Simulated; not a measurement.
# Emission and its phonon sideband, S = 27.5

A model of a colour centre with displaced harmonic modes; the modes are chosen for illustration and stand for no material. The left panel shows two vibrations and how strongly an electronic transition excites each, the right one the spectrum that follows, at 300 K and 400 K. The transition without any vibration lies at 2.422 eV (dashed).

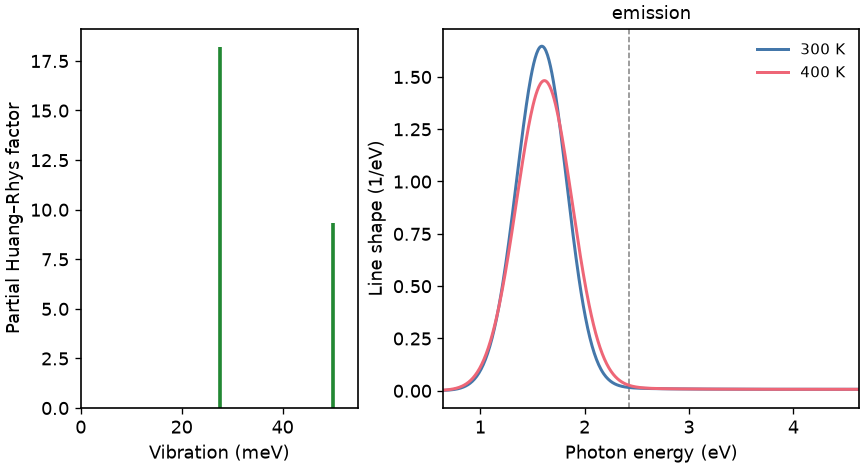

The Huang–Rhys factors add up to 27.51, the mean number of quanta that the transition leaves behind at low temperature. The mode at 27.6 meV carries the largest part of the relaxation energy, which is 0.97 eV in all. At absolute zero the zero-phonon line has a share exp(−27.51) = 1.1 × 10⁻¹² of the line shape, before the factor of the photon energy that emission and absorption add, so the spectrum is all sideband. From 300 K to 400 K the emission's width at half height goes from 560 to 623 meV.

Unless a measurement is named, the values are calculated.

Run time: 1.2 s on 1 thread of Arm Neoverse N1, shared host (sum-sidebands (post-processing)).
